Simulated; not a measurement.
# A bimetallic surface: Pd on Al(111), half in the top layer, both faces, part 5 of 5

How do strain and neighbours shift the levels in Pd on Al(111), half in the top layer, both faces? Spin–orbit coupling is left out of the bands throughout.

DFT, PBE, plane-wave PAW, default files, scalar-relativistic.

So far, work function, upper face (eV): step 2 (the clean face) 4.09; step 3 (relaxing the atoms) 4.21; step 4 (layer-resolved bands, DOS and potential) 4.26; step 6 (a slab without images along the normal) 4.26.

## 7. Other settings: crystal.symmetry = {"detect": false}

This step: DFT, PBE, plane-wave PAW, default files, scalar-relativistic; changed: crystal.symmetry = {"detect": false}.

Some settings are changed to see whether the read-outs move.

input.yaml

```yaml
crystal:
  lattice:
    - [5.713422792, 0.0, 0.0]
    - [2.856711396, 4.9479692804, 0.0]
    - [0.0, 0.0, 23.3299803501]
  atoms:
    - { symbol: Pd, position: [-0.0091084693, 0.0182169385, 0.6812864063] }
    - { symbol: Pd, position: [0.4908915307, 0.0182169385, 0.6812864063] }
    - { symbol: Al, position: [-0.0048496016, 0.5096992032, 0.6952413451] }
    - { symbol: Al, position: [0.4951503984, 0.5096992032, 0.6952413451] }
    - { symbol: Al, position: [0.8297274596, 0.3405450809, 0.5951720253] }
    - { symbol: Al, position: [0.3297274596, 0.3405450809, 0.5951720253] }
    - { symbol: Al, position: [0.8323007094, 0.8353985811, 0.5974900276] }
    - { symbol: Al, position: [0.3323007094, 0.8353985811, 0.5974900276] }
    - { symbol: Al, position: [0.1666666667, 0.1666666667, 0.5] }
    - { symbol: Al, position: [0.6666666667, 0.1666666667, 0.5] }
    - { symbol: Al, position: [0.1666666667, 0.6666666667, 0.5] }
    - { symbol: Al, position: [0.6666666667, 0.6666666667, 0.5] }
    - { symbol: Al, position: [0.0036058738, -0.0072117476, 0.4048279747] }
    - { symbol: Al, position: [0.5036058738, -0.0072117476, 0.4048279747] }
    - { symbol: Al, position: [0.0010326239, 0.4979347522, 0.4025099724] }
    - { symbol: Al, position: [0.5010326239, 0.4979347522, 0.4025099724] }
    - { symbol: Pd, position: [0.8424418026, 0.3151163948, 0.3187135937] }
    - { symbol: Pd, position: [0.3424418026, 0.3151163948, 0.3187135937] }
    - { symbol: Al, position: [0.8381829349, 0.8236341302, 0.3047586549] }
    - { symbol: Al, position: [0.3381829349, 0.8236341302, 0.3047586549] }
  symmetry: { detect: false }
kpoints:
  mp_grid: { grid: [12, 12, 1] }
scf:
  occupations: { method: fermi_dirac, width: 0.05 }
  n_extra_bands: 19
hamiltonian:
  xc: pbe
  pseudopotentials: { kind: paw }
output:
  forces: true
  write_potential: true
  volumetric_format: []
  dos:
    projected:
      site_lists:
        layer_1: [3, 2, 1, 0]
        layer_2: [4, 5, 6, 7]
        layer_3: [8, 9, 10, 11]
        other_layers: [12, 13, 14, 15, 16, 17, 18, 19]
    de: 0.05
    e_range: [-30, 12]
    method: { smearing: { sigma: 0.15, scheme: gaussian } }
```

The run is started by

```
dft run input.yaml --threads 4 --pin off --max-ram 14336MiB --backend cpu --events-out ev --progress --plain --runs-dir out
```

Numbers of over 12 decimals in the logs are rounded to 6 here.

The program printed:

```text
[...]
Crystal: 20 atoms, lattice volume = 659.535 Å³
Basis set: ecut = 420 eV, 12941 PW (Γ), exchange–correlation on 80×80×320 points (8 copies of the dense FFT grid, shifted against one another)
Bands: 79, of which v1, the nominal top of the filled ones, is band 60 counted from 1 (59 counted from 0)
Symmetry: 1 space group operations
k-points: 74 of 144 (time reversal used)
[...]
SCF iter   1: F=—  HF=-36494.089563 eV  |F-HF|=—  |Δ(HF+E_count)|=         —  Δρ=2.21e-3  dr2=1.62e-1  ethr=1.77e-3  ⟨swp⟩=9.6  Hψ=30240  notcnv=0  defer=212
[...]
SCF iter   7: F=-36494.089353 eV  HF=-36494.089353 eV  |F-HF|=2.85e-9  |Δ(HF+E_count)|=   1.63e-7  Δρ=2.13e-6  dr2=4.44e-8  ethr=8.33e-11  ⟨swp⟩=27.1  Hψ=53435  notcnv=0
SCF 1 converged in 7 iterations: F = -36494.089353 eV  dr2 = 4.44e-8
[...]
SCF converged after 7 iterations
Free energy (F): -36494.089353 eV
[...]
Internal energy: -36494.020365 eV  (E = F + TS)
E sigma→0 (E₀):  -36494.054859 eV
Entropy (-TS):   -0.068988 eV (-3.449 meV/atom)
Fermi energy:    2.886502 eV
[...]
--- Forces (eV/Å), atoms counted from 1 ---
  atom   1  Pd     0.00000015     0.00187135    -0.02617752
  atom   2  Pd    -0.00000016     0.00187095    -0.02617791
  atom   3  Al     0.00000022    -0.01126997     0.00905327
  atom   4  Al    -0.00000023    -0.01127015     0.00905334
  atom   5  Al     0.00000008    -0.00143742     0.07590773
  atom   6  Al    -0.00000008    -0.00143838     0.07590856
  atom   7  Al    -0.00000069    -0.01800029     0.08070022
  atom   8  Al     0.00000070    -0.01800024     0.08070003
  atom   9  Al    -0.00000006    -0.00000476     0.00000838
  atom  10  Al     0.00000006    -0.00000464     0.00000871
  atom  11  Al     0.00000010     0.00000538    -0.00000599
  atom  12  Al    -0.00000011     0.00000531    -0.00000571
  atom  13  Al     0.00000075     0.00140394    -0.07587831
  atom  14  Al    -0.00000076     0.00140367    -0.07587810
  atom  15  Al    -0.00000016     0.01802970    -0.08068238
  atom  16  Al     0.00000017     0.01803115    -0.08068059
  atom  17  Pd    -0.00000140    -0.00188930     0.02618607
  atom  18  Pd     0.00000154    -0.00188954     0.02618567
  atom  19  Al     0.00000011     0.01124585    -0.00906586
  atom  20  Al    -0.00000009     0.01124795    -0.00906563
  max |Σ_I F_I| component: 9.40e-5 eV/Å
--- Band table (eV; the first three rows and the last of 74) ---
  k-point 0: bands = [... 56 lower, 1.3498, 1.4859, 1.6024, 1.6958, 2.7225, 2.9111, 2.9216, 3.0380, ... 15 higher]
  k-point 1: bands = [... 56 lower, 1.2402, 1.3908, 1.7910, 1.9447, 2.4202, 2.9060, 3.0299, 3.2646, ... 15 higher]
  k-point 2: bands = [... 56 lower, 1.2053, 1.6389, 1.8159, 2.0750, 2.7260, 3.0397, 3.1851, 3.3822, ... 15 higher]
  k-point 73: bands = [... 56 lower, 2.1803, 2.1803, 2.3184, 2.3184, 3.2717, 3.2717, 3.5302, 3.5302, ... 15 higher]
```

Elapsed: 2.6 min, on 4 threads of Arm Neoverse V1, shared host; peak memory 3 GiB.

Numbers from this step:

* Fermi energy: 2.887 eV
* symmetry operations: 1

This run's widths, added to any smearing of the DOS itself: Gaussian 0.35 eV, Lorentzian 0.1 eV plus 0.08 an eV of depth. Table of intensity by binding energy, zero at the Fermi level; values in % of the maximum within 13 eV:

| binding energy (eV) | 21.2 eV | 60 eV | 1486.7 eV | 5950 eV | 8047.8 eV |
| --- | --- | --- | --- | --- | --- |
| 0 | 6.41 | 6.76 | 6.95 | 9.68 | 11.2 |
| 2 | 46.6 | 47.0 | 47.3 | 51.2 | 53.3 |
| 4 | 71.7 | 71.9 | 72.0 | 73.3 | 74.0 |
| 6 | 10.8 | 10.9 | 12.0 | 18.1 | 21.4 |
| 8 | 3.38 | 3.47 | 4.39 | 9.22 | 11.9 |
| 10 | 1.51 | 1.42 | 2.15 | 5.20 | 6.86 |
| 12 | - | 0.391 | 0.512 | 0.996 | 1.26 |

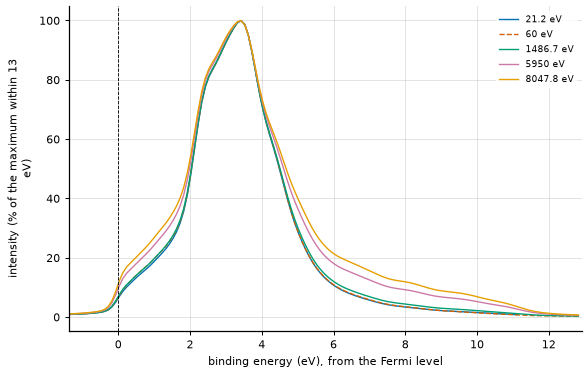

Intensity, plotted against binding energy.

Spectra as before, but with a recipe of its own (widths, and in some runs the light), which changes peak heights and what is resolved: Gaussian 0.35 eV, Lorentzian 0.1 eV plus 0.08 times the binding energy, linear light, analyser at 0°, emission 30° from the normal, Fermi edge at 20 K; some photon energies differ too.

The work function move by 0.00 eV at most against the base run, and the converged energy is the same to the last digits.

## 8. Results

* work function: 4.26 eV
* change from the clean face: +0.17 eV
* states held at the top: -2.19 eV at Γ (50 % on each face); -2.20 eV at Γ (50 % on each face); -2.20 eV at Γ (50 % on each face); -2.33 eV at Γ (50 % on each face)
* Pd 4d centre of the filled part above −10 eV, from the plotted curve, layer 1: -3.30 eV
* Al core shifts among the listed atoms, from the last listed one: +0.00 to +0.27 eV

The Fermi level of Pd on Al(111), half in the top layer, both faces lies 4.26 eV below the vacuum, a change of +0.17 eV from the clean face. 7 levels of weight over 0.3 between −3.0 and 3.0 eV at the labelled points keep to the outer layers (over 36 % in the top region, under 6 % in the middle), as surface states do (in so thin a slab a quantum-well level with a node in the middle can look the same); of these the nearest to the zero is at -2.19 eV (Γ). Core shifts: Al +0.00 to +0.27 eV. Among the sites run, the most bound Al 2p level is that of Al3 (layer 1), tied with Al4, bonded to 5 Al and 4 Pd; the least bound, 0.27 eV shallower, that of Al9 (layer 3), bonded to 12 Al. At 21.2 eV the valence spectrum has its highest listed peak within 10.8 eV at 3.4 eV (Pd 4d). At 1486.7 eV the valence spectrum has its highest listed peak within 12.5 eV at 3.4 eV (Pd 4d). The shell named is the one with most of the intensity, cross sections included, not always the one with most states there. In the main run, from 1486.7 eV towards hard X-rays the Al 3s share grows by 14 points, as its cross section falls more slowly with photon energy than those of the shells it gains on. With Coulomb interaction cut along the normal, the work function stays within 0.02 eV. Spin–orbit coupling is left out, which matters for the heavy atoms here. The slab's own atoms span 9.1 Å, so bulk bands appear as a few quantum-well levels, and states of the two faces can mix.

[Logs are printed without paths, hosts, clocks, repeated set-up lines and the standing remarks that a program may print on its own settings, such as how far it seeks lower states.]

[Hosts, paths, dates, database ids (printed as entryN), source tags and the programs' standing remarks are cut or masked in the printed files.]

[Maps of the electrostatic potential energy from the program leave out the sawtooth potential of an applied field or a dipole correction, so their vacuum need not be flat; work functions include it.]
